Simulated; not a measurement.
## Run report: BNH₄O, molecular dynamics (part 3 of 4)

Continued. System: BNH₄O. Method: RKS B3LYP-D4/def2-SVP. It belongs to a series of runs on one base structure; here: dynamics from the start.

Geometry of the input (Å):
```
B  0.0376  -0.0358  -0.1222
H  -0.1249  0.5367  0.9357
N  1.2916  0.0200  -0.7482
H  1.4803  -0.4379  -1.6328
H  2.0783  0.5210  -0.3594
O  -0.9762  -0.7372  -0.7232
H  -1.7937  -0.7136  -0.2163
```

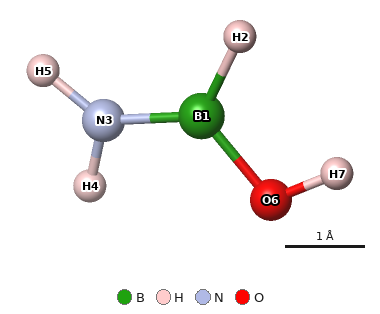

**Figure 1.** The geometry at step 217 of the log (ball-and-stick view, seen at a tilt; atoms are numbered from 1 in the order of the input).

The program's output, continued
```
md step   187: t =    93.50 fs  T =   386.3 K  F+E_penalty+E_count = -4277.89481891 eV  E_kin = 0.249672 eV  conserved = -4277.89892757 eV  (23 SCF iters, 3 dispersion substeps)
md step   188: t =    94.00 fs  T =   395.4 K  F+E_penalty+E_count = -4277.89986117 eV  E_kin = 0.255559 eV  conserved = -4277.89864633 eV  (24 SCF iters, 3 dispersion substeps)
md step   189: t =    94.50 fs  T =   399.8 K  F+E_penalty+E_count = -4277.90186227 eV  E_kin = 0.258379 eV  conserved = -4277.89831624 eV  (24 SCF iters, 3 dispersion substeps)
md step   190: t =    95.00 fs  T =   407.3 K  F+E_penalty+E_count = -4277.90606304 eV  E_kin = 0.263239 eV  conserved = -4277.89805913 eV  (23 SCF iters, 3 dispersion substeps)
md step   191: t =    95.50 fs  T =   424.1 K  F+E_penalty+E_count = -4277.91656076 eV  E_kin = 0.274123 eV  conserved = -4277.89797734 eV  (24 SCF iters, 3 dispersion substeps)
md step   192: t =    96.00 fs  T =   452.2 K  F+E_penalty+E_count = -4277.93465887 eV  E_kin = 0.292256 eV  conserved = -4277.89812379 eV  (24 SCF iters, 3 dispersion substeps)
md step   193: t =    96.50 fs  T =   487.8 K  F+E_penalty+E_count = -4277.95802942 eV  E_kin = 0.315277 eV  conserved = -4277.89847651 eV  (24 SCF iters, 3 dispersion substeps)
md step   194: t =    97.00 fs  T =   522.4 K  F+E_penalty+E_count = -4277.98108088 eV  E_kin = 0.337615 eV  conserved = -4277.89893349 eV  (24 SCF iters, 3 dispersion substeps)
md step   195: t =    97.50 fs  T =   544.8 K  F+E_penalty+E_count = -4277.99660127 eV  E_kin = 0.352131 eV  conserved = -4277.89933554 eV  (23 SCF iters, 3 dispersion substeps)
md step   196: t =    98.00 fs  T =   545.6 K  F+E_penalty+E_count = -4277.99829074 eV  E_kin = 0.352640 eV  conserved = -4277.89951654 eV  (24 SCF iters, 3 dispersion substeps)
md step   197: t =    98.50 fs  T =   520.7 K  F+E_penalty+E_count = -4277.98336810 eV  E_kin = 0.336498 eV  conserved = -4277.89937075 eV  (24 SCF iters, 3 dispersion substeps)
md step   198: t =    99.00 fs  T =   473.7 K  F+E_penalty+E_count = -4277.95417148 eV  E_kin = 0.306137 eV  conserved = -4277.89891870 eV  (25 SCF iters, 3 dispersion substeps)
md step   199: t =    99.50 fs  T =   415.6 K  F+E_penalty+E_count = -4277.91776605 eV  E_kin = 0.268612 eV  conserved = -4277.89832747 eV  (25 SCF iters, 3 dispersion substeps)
md step   200: t =   100.00 fs  T =   360.5 K  F+E_penalty+E_count = -4277.88331980 eV  E_kin = 0.232975 eV  conserved = -4277.89784493 eV  (24 SCF iters, 3 dispersion substeps)
md step   201: t =   100.50 fs  T =   319.6 K  F+E_penalty+E_count = -4277.85830679 eV  E_kin = 0.206559 eV  conserved = -4277.89766548 eV  (23 SCF iters, 3 dispersion substeps)
md step   202: t =   101.00 fs  T =   297.3 K  F+E_penalty+E_count = -4277.84555669 eV  E_kin = 0.192145 eV  conserved = -4277.89782028 eV  (24 SCF iters, 3 dispersion substeps)
md step   203: t =   101.50 fs  T =   290.1 K  F+E_penalty+E_count = -4277.84277469 eV  E_kin = 0.187516 eV  conserved = -4277.89817508 eV  (23 SCF iters, 3 dispersion substeps)
md step   204: t =   102.00 fs  T =   290.0 K  F+E_penalty+E_count = -4277.84456930 eV  E_kin = 0.187437 eV  conserved = -4277.89852668 eV  (23 SCF iters, 3 dispersion substeps)
md step   205: t =   102.50 fs  T =   288.8 K  F+E_penalty+E_count = -4277.84556197 eV  E_kin = 0.186671 eV  conserved = -4277.89871653 eV  (23 SCF iters, 3 dispersion substeps)
md step   206: t =   103.00 fs  T =   282.2 K  F+E_penalty+E_count = -4277.84285264 eV  E_kin = 0.182388 eV  conserved = -4277.89869355 eV  (24 SCF iters, 3 dispersion substeps)
md step   207: t =   103.50 fs  T =   270.7 K  F+E_penalty+E_count = -4277.83684556 eV  E_kin = 0.174972 eV  conserved = -4277.89851132 eV  (24 SCF iters, 3 dispersion substeps)
md step   208: t =   104.00 fs  T =   258.8 K  F+E_penalty+E_count = -4277.83043880 eV  E_kin = 0.167236 eV  conserved = -4277.89828202 eV  (24 SCF iters, 3 dispersion substeps)
md step   209: t =   104.50 fs  T =   251.7 K  F+E_penalty+E_count = -4277.82727481 eV  E_kin = 0.162704 eV  conserved = -4277.89811920 eV  (24 SCF iters, 3 dispersion substeps)
md step   210: t =   105.00 fs  T =   253.6 K  F+E_penalty+E_count = -4277.82995879 eV  E_kin = 0.163876 eV  conserved = -4277.89809262 eV  (25 SCF iters, 3 dispersion substeps)
md step   211: t =   105.50 fs  T =   264.8 K  F+E_penalty+E_count = -4277.83895358 eV  E_kin = 0.171147 eV  conserved = -4277.89821172 eV  (25 SCF iters, 3 dispersion substeps)
md step   212: t =   106.00 fs  T =   282.6 K  F+E_penalty+E_count = -4277.85242730 eV  E_kin = 0.182669 eV  conserved = -4277.89843396 eV  (25 SCF iters, 3 dispersion substeps)
md step   213: t =   106.50 fs  T =   301.8 K  F+E_penalty+E_count = -4277.86694176 eV  E_kin = 0.195035 eV  conserved = -4277.89868277 eV  (25 SCF iters, 3 dispersion substeps)
md step   214: t =   107.00 fs  T =   316.5 K  F+E_penalty+E_count = -4277.87869672 eV  E_kin = 0.204526 eV  conserved = -4277.89886473 eV  (25 SCF iters, 3 dispersion substeps)
md step   215: t =   107.50 fs  T =   322.7 K  F+E_penalty+E_count = -4277.88501407 eV  E_kin = 0.208573 eV  conserved = -4277.89889454 eV  (25 SCF iters, 3 dispersion substeps)
md step   216: t =   108.00 fs  T =   320.3 K  F+E_penalty+E_count = -4277.88563605 eV  E_kin = 0.207004 eV  conserved = -4277.89873495 eV  (25 SCF iters, 3 dispersion substeps)
md step   217: t =   108.50 fs  T =   313.3 K  F+E_penalty+E_count = -4277.88321076 eV  E_kin = 0.202462 eV  conserved = -4277.89844090 eV  (25 SCF iters, 3 dispersion substeps)
md step   218: t =   109.00 fs  T =   308.6 K  F+E_penalty+E_count = -4277.88235101 eV  E_kin = 0.199422 eV  conserved = -4277.89816413 eV  (25 SCF iters, 3 dispersion substeps)
md step   219: t =   109.50 fs  T =   312.4 K  F+E_penalty+E_count = -4277.88728940 eV  E_kin = 0.201901 eV  conserved = -4277.89808141 eV  (24 SCF iters, 3 dispersion substeps)
md step   220: t =   110.00 fs  T =   326.4 K  F+E_penalty+E_count = -4277.89926064 eV  E_kin = 0.210967 eV  conserved = -4277.89827414 eV  (24 SCF iters, 3 dispersion substeps)
md step   221: t =   110.50 fs  T =   346.2 K  F+E_penalty+E_count = -4277.91536914 eV  E_kin = 0.223722 eV  conserved = -4277.89865788 eV  (23 SCF iters, 3 dispersion substeps)
md step   222: t =   111.00 fs  T =   363.0 K  F+E_penalty+E_count = -4277.92992428 eV  E_kin = 0.234633 eV  conserved = -4277.89903153 eV  (24 SCF iters, 3 dispersion substeps)
md step   223: t =   111.50 fs  T =   369.0 K  F+E_penalty+E_count = -4277.93748207 eV  E_kin = 0.238477 eV  conserved = -4277.89920821 eV  (24 SCF iters, 3 dispersion substeps)
md step   224: t =   112.00 fs  T =   360.6 K  F+E_penalty+E_count = -4277.93566093 eV  E_kin = 0.233052 eV  conserved = -4277.89911947 eV  (24 SCF iters, 3 dispersion substeps)
md step   225: t =   112.50 fs  T =   340.6 K  F+E_penalty+E_count = -4277.92616619 eV  E_kin = 0.220144 eV  conserved = -4277.89882951 eV  (24 SCF iters, 3 dispersion substeps)
md step   226: t =   113.00 fs  T =   316.4 K  F+E_penalty+E_count = -4277.91378469 eV  E_kin = 0.204516 eV  conserved = -4277.89847727 eV  (24 SCF iters, 3 dispersion substeps)
md step   227: t =   113.50 fs  T =   296.7 K  F+E_penalty+E_count = -4277.90421478 eV  E_kin = 0.191763 eV  conserved = -4277.89820226 eV  (23 SCF iters, 3 dispersion substeps)
md step   228: t =   114.00 fs  T =   288.0 K  F+E_penalty+E_count = -4277.90187781 eV  E_kin = 0.186153 eV  conserved = -4277.89809615 eV  (25 SCF iters, 3 dispersion substeps)
md step   229: t =   114.50 fs  T =   292.8 K  F+E_penalty+E_count = -4277.90849064 eV  E_kin = 0.189249 eV  conserved = -4277.89818630 eV  (25 SCF iters, 3 dispersion substeps)
md step   230: t =   115.00 fs  T =   308.8 K  F+E_penalty+E_count = -4277.92266713 eV  E_kin = 0.199546 eV  conserved = -4277.89844133 eV  (25 SCF iters, 3 dispersion substeps)
md step   231: t =   115.50 fs  T =   329.7 K  F+E_penalty+E_count = -4277.94046741 eV  E_kin = 0.213068 eV  conserved = -4277.8
md step   244: t =   122.00 fs  T =   200.8 K  F+E_penalty+E_count = -4277.90633092 eV  E_kin = 0.129754 eV  conserved = -4277.89870147 eV  (25 SCF iters, 3 dispersion substeps)
md step   245: t =   122.50 fs  T =   196.3 K  F+E_penalty+E_count = -4277.90602942 eV  E_kin = 0.126856 eV  conserved = -4277.89863026 eV  (25 SCF iters, 3 dispersion substeps)
md step   246: t =   123.00 fs  T =   196.1 K  F+E_penalty+E_count = -4277.90850126 eV  E_kin = 0.126751 eV  conserved = -4277.89862074 eV  (24 SCF iters, 3 dispersion substeps)
md step   247: t =   123.50 fs  T =   200.6 K  F+E_penalty+E_count = -4277.91401739 eV  E_kin = 0.129641 eV  conserved = -4277.89868602 eV  (24 SCF iters, 3 dispersion substeps)
md step   248: t =   124.00 fs  T =   208.3 K  F+E_penalty+E_count = -4277.92169951 eV  E_kin = 0.134609 eV  conserved = -4277.89881606 eV  (25 SCF iters, 3 dispersion substeps)
md step   249: t =   124.50 fs  T =   216.3 K  F+E_penalty+E_count = -4277.92968673 eV  E_kin = 0.139804 eV  conserved = -4277.89898120 eV  (25 SCF iters, 3 dispersion substeps)
these checks for a lower state are left out or cut short: starts, cluster_reference, orbital_swaps, neighbouring_geometries, increment
682 factors; integrals over basis functions are off by at most 2.3e-4 eV
mean field -4277.82273101 eV, -157.2070857522 hartree, gradient 4.8e-5 eV, S^2 0.000000; 0 other end points of the search recorded, 0 dependent functions left out
the calculation of the forces begins
reference -4277.82293317 eV, -157.2070931814 hartree; 12, 12 occupied and 50, 50 virtual orbitals, 682 factors
682 factors; integrals over basis functions are off by at most 2.3e-4 eV
mean field -4277.82273101 eV, -157.2070857522 hartree, gradient 4.8e-5 eV, S^2 0.000000; 1 other end points of the search recorded, 0 dependent functions left out
the calculation of the forces begins
reference -4277.82293317 eV, -157.2070931814 hartree; 12, 12 occupied and 50, 50 virtual orbitals, 682 factors
md step   250: t =   125.00 fs  T =   221.2 K  F+E_penalty+E_count = -4277.93562202 eV  E_kin = 0.142933 eV  conserved = -4277.89913434 eV  (23 SCF iters, 3 dispersion substeps)
```

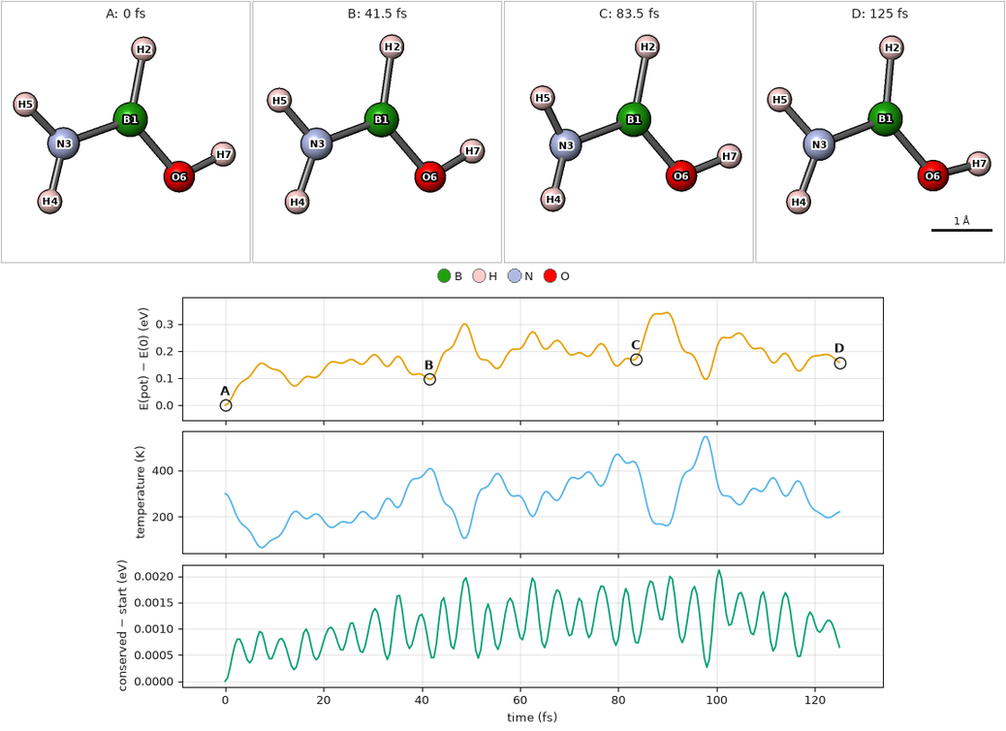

**Figure 2.** Frames of the molecular dynamics (ball-and-stick, seen at an oblique angle) above the curves, on which the letters mark them. The trajectory kept here has 251 frames over 125 fs. The temperature starts at 300 K, ranges from 66 to 546 K and averages 321 K over the second half. The potential energy ends 0.158 eV above its first value. The conserved quantity stays within 0.0021 eV. After an unweighted best fit of the last frame on the first, the root-mean-square displacement is 0.11 Å.

```
Total energy: -4277.93582418 eV, -157.2112418495 hartree
Atom 0 at     0.028554    -0.039790    -0.108063 Å, force     0.898347     0.169189    -0.467545 eV/Å
Atom 1 at     0.000802     0.555211     0.934157 Å, force    -0.471958     0.011735     0.344204 eV/Å
Atom 2 at     1.275710     0.030523    -0.775726 Å, force     0.291345     0.071063     0.757643 eV/Å
Atom 3 at     1.542507    -0.542173    -1.581170 Å, force    -0.060364     0.329661     0.384047 eV/Å
Atom 4 at     2.030540     0.400897    -0.184956 Å, force    -0.117079    -0.279375    -0.817573 eV/Å
Atom 5 at    -0.962184    -0.722153    -0.716209 Å, force    -1.101300    -0.658130    -0.335011 eV/Å
Atom 6 at    -1.838200    -0.849159    -0.321864 Å, force     0.561010     0.355858     0.134236 eV/Å
Dipole moment:     0.018289    -0.093961     0.082435 e Å
```

Trajectory as extended XYZ (Å, eV, eV/Å), 27 of the 251 frames kept, from step=0 to step=250
```
7
Properties=species:S:1:pos:R:3:forces:R:3 step=0 time_fs=0.0 energy=-4278.09367 temperature=300.0
B     0.0376   -0.0358   -0.1222    0.0038   0.0016  -0.0058
H    -0.1249    0.5367    0.9357    0.0016  -0.0013  -0.0006
N     1.2916    0.0200   -0.7482   -0.0029   0.0033   0.0037
H     1.4803   -0.4379   -1.6328   -0.0003  -0.0007   0.0017
H     2.0783    0.5210   -0.3594   -0.0011  -0.0021  -0.0004
O    -0.9762   -0.7372   -0.7232   -0.0008   0.0002   0.0007
H    -1.7937   -0.7136   -0.2163   -0.0003  -0.0011   0.0006
7
Properties=species:S:1:pos:R:3:forces:R:3 step=10 time_fs=5.0 energy=-4277.98706 temperature=137.6
B     0.0360   -0.0247   -0.1120   -0.0475  -0.3973  -0.3832
H    -0.0680    0.5657    0.9728   -0.1686  -0.3090  -0.5380
N     1.2768   -0.0025   -0.7499    1.1446   0.7600   0.1879
H     1.5836   -0.3494   -1.6517   -0.5794  -0.2838  -0.0377
H     2.0016    0.5930   -0.3666    0.0376  -0.0301   0.1515
O    -0.9698   -0.7399   -0.7324   -0.3965   0.5138   1.0130
H    -1.7560   -0.6659   -0.1680    0.0098  -0.2537  -0.3935
7
Properties=species:S:1:pos:R:3:forces:R:3 step=19 time_fs=9.5 energy=-4277.95898 temperature=100.4
B     0.0340   -0.0225   -0.1111    0.2156  -1.0154  -1.4666
H    -0.0496    0.5450    0.9259   -0.3364   0.2715   0.5341
N     1.2787   -0.0130   -0.7487    0.9136   0.9465   0.3763
H     1.5746   -0.3130   -1.6716   -0.4721  -0.2186   0.0572
H     1.9362    0.6492   -0.3514    0.2795  -0.1511  -0.0729
O    -0.9670   -0.7366   -0.7302   -0.1047   0.3888   0.6172
H    -1.7479   -0.6678   -0.1781   -0.4955  -0.2218  -0.0453
7
Properties=species:S:1:pos:R:3:forces:R:3 step=29 time_fs=14.5 energy=-4278.02153 temperature=223.8
B     0.0355   -0.0377   -0.1345    0.1273   0.2744   0.7040
H    -0.0964    0.5554    0.9417   -0.0421  -0.2123  -0.3831
N     1.2949   -0.0101   -0.7411   -0.0435   0.4753   0.3965
H     1.4696   -0.3197   -1.6853    0.1425  -0.0488  -0.1395
H     1.9234    0.6796   -0.3536    0.4593  -0.1102  -0.2885
O    -0.9683   -0.7278   -0.7182   -1.1183  -0.3990  -0.0818
H    -1.8052   -0.7192   -0.2241    0.4748   0.0206  -0.2077
7
Properties=species:S:1:pos:R:3:forces:R:3 step=38 time_fs=19.0 energy=-4277.98551 temperature=209.0
B     0.0395   -0.0499   -0.1481   -0.0764   0.8434   1.4853
H    -0.1563    0.5393    0.9112    0.1878  -0.0745  -0.1314
N     1.3127    0.0002   -0.7298   -0.4412  -0.1794  -0.6326
H     1.3745   -0.3309   -1.6965    0.4539   0.1853   0.3368
H     1.9956    0.6789   -0.4159    0.0729  -0.1674  -0.1985
O    -0.9800   -0.7237   -0.7086    0.1573  -0.8000  -1.4104
H    -1.8257   -0.7686   -0.2813   -0.3543   0.1925   0.5508
7
Properties=species:S:1:pos:R:3:forces:R:3 step=48 time_fs=24.0 energy=-4277.93760 temperature=178.6
B     0.0427   -0.0490   -0.1369   -0.2722   0.2553   0.2591
H    -0.1932    0.5182    0.8727    0.1568   0.4174   0.8082
N     1.3274    0.0113   -0.7239   -0.7327  -0.2106  -0.3586
H     1.3622   -0.3211   -1.6724    0.2793  -0.3335  -0.5100
H     2.0953    0.6393   -0.5280   -0.2377   0.0457   0.4095
O    -0.9965   -0.7300   -0.7144    0.1722  -0.4574  -0.6986
H    -1.8534   -0.7817   -0.2657    0.6343   0.2832   0.0903
7
Properties=species:S:1:pos:R:3:forces:R:3 step=58 time_fs=29.0 energy=-4277.92684 temperature=209.7
B     0.0401   -0.0396   -0.1139   -0.2106   0.2776   0.0755
H    -0.1869    0.5600    0.9629    0.2934  -0.4360  -0.6561
N     1.3312    0.0191   -0.7278   -0.6496  -0.5710  -1.4057
H     1.4122   -0.3642   -1.6933   -0.2008   0.1434   0.9490
H     2.1517    0.5985   -0.5640   -0.5364   0.0066   0.6124
O    -1.0084   -0.7436   -0.7332    1.3522   0.5504   0.3686
H    -1.8025   -0.7340   -0.1919   -0.0482   0.0289   0.0561
7
Properties=species:S:1:pos:R:3:forces:R:3 step=67 time_fs=33.5 energy=-4277.94653 temperature=276.9
B     0.0346   -0.0264   -0.0923    0.6969  -0.7281  -1.8024
H    -0.1282    0.5380    0.9631   -0.0990  -0.0252   0.0330
N     1.3222    0.0201   -0.7445   -1.4605   0.1618   0.9928
H     1.4373   -0.4184   -1.6367    0.0691  -0.3166  -0.5969
H     2.1235    0.5751   -0.4742   -0.1527   0.0081   0.2360
O    -1.0041   -0.7504   -0.7470    1.0660   1.1887   1.6223
H    -1.7432   -0.6811   -0.1207   -0.1198  -0.2888  -0.4847
7
Properties=species:S:1:pos:R:3:forces:R:3 step=77 time_fs=38.5 energy=-4277.98046 temperature=364.1
B     0.0409   -0.0258   -0.1030    0.1658  -0.8864  -1.3337
H    -0.0777    0.5062    0.9700   -0.2229   0.1230   0.1069
N     1.2898    0.0223   -0.7544   -0.0281  -0.2533  -0.2248
H     1.4796   -0.5215   -1.6235   -0.0399   0.8088   1.0192
H     2.0518    0.5400   -0.3176   -0.0133  -0.3536  -0.4778
O    -0.9826   -0.7422   -0.7422    0.3707   0.8737   1.3550
H    -1.7226   -0.6783   -0.1199   -0.2324  -0.3123  -0.4447
```

Cost: the B3LYP-D4/def2-SVP dynamics run behind this (7 atoms in its input) needed 5.9 min (wall time) on one thread of Arm Neoverse V1, with a peak memory of 0.1 GiB. Launch command: `dft run input.yaml --threads 1 --pin off --max-ram 2048MiB --backend cpu --events-out ev --progress --plain --runs-dir out`. The host was shared, and the program was a development build.
